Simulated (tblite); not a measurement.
**Run report: C2H8Ge, molecular dynamics (part 1 of 2)**

System: C2H8Ge.
Method: GFN2-xTB Langevin dynamics, gas phase (tblite 0.8.0).

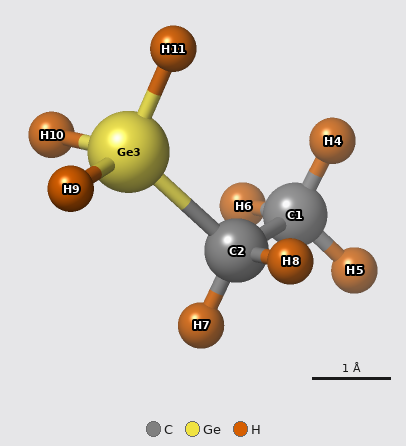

Figure 1. The structure as given in the input (ball-and-stick view, seen at a tilt; atoms are numbered from 1 in the order of the input). Sticks mark near contacts. Bond lengths as drawn: C–C 1.52 Å, C–Ge 1.97 Å, C–H 1.09 Å and Ge–H 1.50 Å.

Input
```
{"job": {"dt": 1.5, "steps": 8000, "equilibration": 400, "friction": 0.005, "h_mass": 4.0, "temperature": 200, "xc": "GFN2-xTB", "basis": "xTB", "kind": "md"}, "charge": 0, "multiplicity": 1}
C     -1.316754     0.592319     0.028474
C     -0.343471    -0.453921    -0.499032
Ge     1.463491    -0.260884     0.270992
H     -0.964845     1.596069    -0.204829
H     -2.303405     0.464857    -0.414511
H     -1.414701     0.512845     1.110076
H     -0.720670    -1.453945    -0.275476
H     -0.275274    -0.379657    -1.586264
H      2.402062    -1.307266    -0.241111
H      1.437539    -0.372208     1.762136
H      2.057725     1.072474    -0.054308
```

The first line tells a small driver script what to run in tblite; the rest is the geometry in Å.

Hardware: 1 CPU thread, shared host.

Command:
```bash
OMP_NUM_THREADS=1 python <driver script> task.json out
```

Output
```
t/fs     T/K   E - E0/eV
     0.0    175.0     0.0000
   525.0    173.8     0.3027
  1050.0    194.8     0.3168
  1575.0    234.5     0.3243
  2100.0    221.5     0.2834
  2625.0    202.8     0.1834
  3150.0    128.3     0.2862
  3675.0    204.3     0.1600
  4200.0    207.1     0.1818
  4725.0    134.3     0.2470
  5250.0    156.6     0.2896
  5775.0     98.1     0.2941
  6300.0    194.3     0.3208
  6825.0    156.0     0.1799
  7350.0    304.8     0.2210
  7875.0    174.2     0.2591
  8400.0    212.5     0.1871
  8925.0    159.0     0.2205
  9450.0    165.8     0.1970
  9975.0    229.1     0.1685
 10500.0    192.4     0.2061
 11025.0    201.1     0.2727
 11550.0    184.3     0.2309
 12075.0    162.9     0.1599
 12600.0    266.7     0.2313
```

Trajectory as extended XYZ (Å, eV, eV/Å), 25 frames, from step=0 to step=8400
```
11
Properties=species:S:1:pos:R:3:forces:R:3 step=0 time_fs=0.0 energy=-279.38511 temperature=175.0
C    -1.3168    0.5923    0.0285   -0.0020   0.0010   0.0000
C    -0.3435   -0.4539   -0.4990   -0.0010   0.0020   0.0000
Ge    1.4635   -0.2609    0.2710    0.0000   0.0000   0.0020
H    -0.9648    1.5961   -0.2048    0.0030  -0.0020  -0.0010
H    -2.3034    0.4649   -0.4145   -0.0020  -0.0010   0.0010
H    -1.4147    0.5128    1.1101    0.0000   0.0010  -0.0010
H    -0.7207   -1.4539   -0.2755    0.0020   0.0010  -0.0010
H    -0.2753   -0.3797   -1.5863   -0.0020  -0.0020   0.0000
H     2.4021   -1.3073   -0.2411    0.0000   0.0010   0.0000
H     1.4375   -0.3722    1.7621    0.0010  -0.0010  -0.0010
H     2.0577    1.0725   -0.0543   -0.0010  -0.0010   0.0010
11
Properties=species:S:1:pos:R:3:forces:R:3 step=350 time_fs=525.0 energy=-279.08245 temperature=173.8
C    -1.0841   -0.3316    0.4815    0.1720  -1.2110  -1.3840
C     0.0009   -1.1468   -0.3009   -1.1740  -0.5830   0.4030
Ge    1.7429   -0.3391   -0.4528    0.9560  -0.0230   0.7170
H    -1.2239    0.6438    0.0611    0.0870   0.4570  -0.2590
H    -2.0627   -0.8173    0.5289    0.1540  -0.2200  -0.5250
H    -0.8043   -0.2594    1.4801    0.7990   0.4080   1.7010
H     0.1448   -2.1421    0.1185   -0.1870  -0.0510   0.6230
H    -0.3603   -1.4110   -1.2810   -0.3300   0.2890  -0.6460
H     2.9648   -1.2322   -0.8214   -0.8030   0.4060  -0.0420
H     2.1042    0.1743    0.9236    0.0260   0.0700  -0.2050
H     1.5574    0.8084   -1.3439    0.3000   0.4580  -0.3840
11
Properties=species:S:1:pos:R:3:forces:R:3 step=700 time_fs=1050.0 energy=-279.06835 temperature=194.8
C    -1.0414   -0.6453   -0.3648    0.4340  -0.1870   0.7010
C    -0.1873   -1.8838   -0.6773   -0.2740  -0.3110  -0.4240
Ge    1.7398   -1.7316   -0.4960    1.1230   1.3770   0.3290
H    -0.6415    0.3073   -0.7703   -0.2090  -0.7800  -0.1420
H    -2.0619   -0.8428   -0.7583    0.5920   0.4650   0.6910
H    -0.9641   -0.5188    0.7474   -0.7290  -0.0300  -0.9120
H    -0.4790   -2.7469   -0.0238   -0.0840   0.6510  -0.6810
H    -0.3071   -2.1728   -1.7415   -0.3130  -0.0620   0.5080
H     2.4480   -2.9600   -0.9593    0.0370   0.0480  -0.1800
H     2.2382   -1.4919    0.9013   -0.1720  -0.2460   0.2120
H     2.3465   -0.3954   -1.0847   -0.4060  -0.9250  -0.1010
11
Properties=species:S:1:pos:R:3:forces:R:3 step=1050 time_fs=1575.0 energy=-279.06085 temperature=234.5
C    -0.8039   -0.5686   -1.6356    0.6970   0.2010  -2.7240
C     0.3528   -1.4636   -2.0923    0.0680  -0.2030  -0.8730
Ge    1.9245   -1.5371   -0.8840    0.0980  -0.0060   0.4050
H    -0.4935    0.4573   -1.8144   -0.3560   0.1870   0.0050
H    -1.7310   -0.8050   -2.1898    0.5190   0.2510   0.0630
H    -0.9936   -0.7028   -0.6409   -0.4040  -0.3200   2.5370
H     0.0167   -2.4941   -2.0309   -0.2130  -0.2890  -0.2540
H     0.6248   -1.2833   -3.1722   -0.2740  -0.0460   1.0420
H     2.1979   -3.0419   -0.6295   -0.0430   0.7110   0.0750
H     1.5039   -0.7864    0.3734    0.1270  -0.3840  -0.0610
H     3.2607   -0.9030   -1.2073   -0.2170  -0.1010  -0.2170
11
Properties=species:S:1:pos:R:3:forces:R:3 step=1400 time_fs=2100.0 energy=-279.10176 temperature=221.5
C     0.3134   -0.1352   -2.3440    0.6000  -0.2470  -2.6520
C     0.9704   -1.4777   -2.6973   -0.2770   0.5270  -1.0050
Ge    1.9061   -2.2662   -1.2386   -0.2770  -0.8070   0.8450
H     1.0577    0.4250   -1.8306    0.0680   0.8080   0.4930
H     0.0194    0.3931   -3.3172    0.3340  -0.5060   1.3730
H    -0.5560   -0.3464   -1.7971   -0.9520   0.1800   0.9400
H     0.2091   -2.1878   -2.9882   -0.3330  -0.2140  -0.2380
H     1.6131   -1.3589   -3.5698    0.0950   0.0290  -0.0470
H     2.0298   -3.7324   -1.4009   -0.0190  -0.2730  -0.0850
H     1.0513   -2.0588   -0.0459   -0.0430  -0.0060   0.2820
H     3.2381   -1.8349   -0.8853    0.8040   0.5090   0.0950
11
Properties=species:S:1:pos:R:3:forces:R:3 step=1750 time_fs=2625.0 energy=-279.20176 temperature=202.8
C     1.7573   -0.2191   -3.2928    0.4870  -0.5050  -1.6310
C     1.3586   -1.6900   -3.1324    0.8110   0.0090   0.1650
Ge    1.8444   -2.3289   -1.3184   -0.3520  -0.2540  -0.3110
H     2.8573   -0.1519   -3.4280   -0.5660  -0.0040   0.2200
H     1.3137    0.1366   -4.2589    0.2270   0.1750   1.0290
H     1.4883    0.3657   -2.4338   -0.3370   0.3470   0.0560
H     0.2913   -1.8172   -3.2689   -0.1320  -0.0330  -0.1450
H     1.8942   -2.2849   -3.8953   -0.4040   0.1990   0.2370
H     1.9380   -3.8528   -1.3890    0.1160   0.4080   0.2640
H     0.6524   -1.9761   -0.4348    0.5110  -0.0690   0.0330
H     3.1424   -1.6695   -0.8843   -0.3620  -0.2730   0.0850
11
Properties=species:S:1:pos:R:3:forces:R:3 step=2100 time_fs=3150.0 energy=-279.09891 temperature=128.3
C     1.1404    0.5751   -2.2739    0.3660   0.2510  -1.6350
C     0.3869   -0.6096   -1.6996    0.1350   0.6140   0.4180
Ge    1.7082   -1.9174   -1.1442   -0.2550  -2.0440  -0.0450
H     1.3557    0.3790   -3.3578    0.1540  -0.0070   0.8320
H     0.5383    1.4811   -2.3105   -0.0040   0.0860   0.3860
H     2.1076    0.7731   -1.7731   -0.6370  -0.0690  -0.1440
H    -0.0524   -0.2765   -0.7558   -0.3460  -0.0950  -0.0500
H    -0.4106   -0.9485   -2.3640    0.2350  -0.0360   0.1390
H     1.1522   -3.3713   -0.9884    0.0490   0.7440   0.0710
H     2.3420   -1.6030    0.1347    0.0540   0.3020   0.6180
H     2.8886   -2.2317   -1.9688    0.2500   0.2540  -0.5880
11
Properties=species:S:1:pos:R:3:forces:R:3 step=2450 time_fs=3675.0 energy=-279.22511 temperature=204.3
C     1.4229    0.3590   -2.1526    0.3500   0.2770  -0.0760
C     0.3408   -0.5670   -1.6227   -0.0570   0.1740  -1.9690
Ge    1.0003   -2.2814   -1.0222    0.3340  -0.9700  -0.3710
H     2.0320   -0.1379   -2.9050   -0.0040  -0.0100  -0.0690
H     0.9335    1.2214   -2.6182    0.3150  -0.0210   0.1350
H     2.0967    0.6991   -1.3636   -0.1090   0.0320  -0.0510
H    -0.1457   -0.0436   -0.8460   -0.9120   0.3890   0.7580
H    -0.3394   -0.6743   -2.5264    0.2620  -0.2740   1.2800
H    -0.0870   -3.2578   -0.6750    0.0370   0.1520   0.1270
H     2.0220   -2.2561    0.0673   -0.1220   0.1230   0.1100
H     1.7297   -2.9549   -2.1680   -0.0940   0.1290   0.1260
11
Properties=species:S:1:pos:R:3:forces:R:3 step=2800 time_fs=4200.0 energy=-279.20332 temperature=207.1
C     2.4566    0.1687   -1.8214    0.3830  -1.3200  -0.6050
C     1.5680   -0.9138   -2.4582   -0.6910   0.4790   0.7910
Ge    1.5493   -2.5657   -1.4256   -0.3660  -0.3860   0.3450
H     3.4855   -0.2515   -1.8348   -0.4690   0.4780   0.2300
H     2.4501    1.0730   -2.4046   -0.0620   0.3550  -0.0130
H     2.1421    0.3296   -0.8034    0.0400   0.2700   0.2140
H     0.5090   -0.6067   -2.5451    0.4750   0.2570  -0.1000
H     1.9186   -1.1708   -3.4297    0.2090   0.0630  -0.9110
H     0.4242   -3.4772   -2.0275    0.6920   0.3260   0.5160
H     1.3203   -2.2305    0.0640   -0.0210  -0.3280  -0.5580
H     2.9161   -3.1875   -1.5460   -0.1900  -0.1950   0.0910
11
Properties=species:S:1:pos:R:3:forces:R:3 step=3150 time_fs=4725.0 energy=-279.13816 temperature=134.3
C     2.8008   -0.1686   -1.7587   -0.5370  -0.9180  -0.8360
C     2.2473   -1.3339   -2.5983    1.0180   0.0680  -0.2130
Ge    1.8267   -2.8420   -1.4698   -0.9120  -0.1280   0.0620
H     3.7166   -0.4332   -1.2707    0.3770  -0.0920   0.3880
H     2.9942    0.5793   -2.4965    0.0810   1.0900   0.1760
H     2.0141    0.0645   -1.0413    0.3890   0.4580  -0.0280
H     1.3284   -0.9517   -3.0107   -0.3690  -0.1320  -0.4850
H     2.9289   -1.6248   -3.4498   -0.5730   0.3890   0.8360
H     1.3998   -3.9203   -2.3647   -0.0640  -0.6110  -0.1930
H     0.5915   -2.5185   -0.6742    0.1660   0.0020   0.0510
H     2.8424   -3.3073   -0.5291    0.4250  -0.1250   0.2410
11
Properties=species:S:1:pos:R:3:forces:R:3 step=3500 time_fs=5250.0 energy=-279.09555 temperature=156.6
C     2.9002   -0.0187   -3.3106   -0.2610   1.4250   0.0970
C     3.3049   -1.4711   -3.3982    0.7310  -0.0910  -1.5700
Ge    2.4241   -2.4541   -1.9298   -0.0200  -0.6530  -0.3930
H     2.4964    0.1787   -2.3164    0.1760   0.2650   0.1160
H     3.7444    0.6721   -3.4846   -0.2780  -0.3480   0.1400
H     2.1125    0.3253   -3.9928    0.1320  -0.5290  -0.0590
H     3.0952   -1.8254   -4.4711    0.2010   0.0400   1.5690
H     4.4205   -1.4776   -3.3040   -0.7930  -0.4260   0.0680
H     2.9340   -3.8981   -1.8511   -0.1950   0.3970   0.0750
H     0.9241   -2.5069   -2.1838    0.3320   0.0230   0.1540
H     2.6661   -1.7602   -0.6116   -0.0260  -0.1010  -0.1980
11
Properties=species:S:1:pos:R:3:forces:R:3 step=3850 time_fs=5775.0 energy=-279.09103 temperature=98.1
C     2.7633    0.4012   -2.4524    2.1160   0.5490  -1.4720
C     3.6260   -0.8293   -2.0993   -1.4640  -0.5500   0.7900
Ge    2.8196   -2.6745   -2.4649    0.9650   0.8490  -0.1780
H     1.8271    0.5055   -1.9700   -0.7570  -0.3720   0.3520
H     3.3905    1.2711   -2.1416   -0.5320  -0.3320  -0.2260
H     2.6575    0.5014   -3.5725   -0.1600  -0.2350   1.1430
H     4.5412   -0.8260   -2.6627    0.4270   0.2890   0.0610
H     3.7973   -0.7623   -1.0039    0.3380  -0.1850  -0.6590
H     3.8352   -3.6937   -2.8995    0.1320   0.1510   0.1040
H     1.9586   -2.5723   -3.6396   -0.5980  -0.0150  -0.3490
H     2.1700   -3.2956   -1.3172   -0.4670  -0.1480   0.4340
11
Properties=species:S:1:pos:R:3:forces:R:3 step=4200 time_fs=6300.0 energy=-279.06427 temperature=194.3
C     2.0611   -0.2726   -2.6685   -0.6990   0.0390   0.2390
C     3.1914   -1.1160   -2.0974   -0.3910   0.2450  -0.1620
Ge    2.8024   -3.0568   -2.3588    0.3380   0.3790   1.4990
H     1.0973   -0.5290   -2.1778    0.5100   0.0500  -0.4530
H     2.2627    0.7566   -2.4401   -0.0220   0.6640   0.0440
H     1.9557   -0.3454   -3.7540    0.0020  -0.2370   0.2010
H     4.1160   -0.7761   -2.6073   -0.2690  -0.3820   0.6330
H     3.2109   -0.8909   -0.9929    0.3870  -0.3880  -1.0420
H     3.7759   -3.5731   -1.2812   -0.1560  -0.4120  -0.6550
H     2.9411   -3.6375   -3.7375   -0.0290   0.0170   0.2580
H     1.4542   -3.3430   -1.6756    0.3310   0.0260  -0.5620
11
Properties=species:S:1:pos:R:3:forces:R:3 step=4550 time_fs=6825.0 energy=-279.20522 temperature=156.0
C     2.6369   -0.4480   -2.1796   -0.4190   0.4710  -0.0250
C     3.2272   -1.5197   -1.2695   -0.9910  -0.0990  -0.0630
Ge    2.6898   -3.2929   -2.0105   -0.9350   0.1790  -0.0350
H     1.5442   -0.4901   -2.3108    0.2980  -0.2060   0.4180
H     2.8800    0.5478   -1.8083    0.0040   0.0030   0.0360
H     3.0293   -0.5273   -3.1824    0.3250  -0.0900  -0.2570
H     4.2986   -1.4238   -1.3027    0.3770  -0.0400   0.2430
H     2.8562   -1.3775   -0.2389    0.3050  -0.1240  -0.4110
H     3.7691   -4.2287   -2.2821    0.7340  -0.3220  -0.2760
H     1.9203   -3.0284   -3.2940    0.2890  -0.0930   0.1810
H     1.7417   -4.1889   -1.2503    0.0150   0.3210   0.1880
```

Cost: the tblite run behind this (11 atoms in its input) took 17 s of wall time on one thread of Intel Xeon 6985P-C, with a peak memory of 0.43 GiB. The machine was shared with other jobs, which can slow a run.
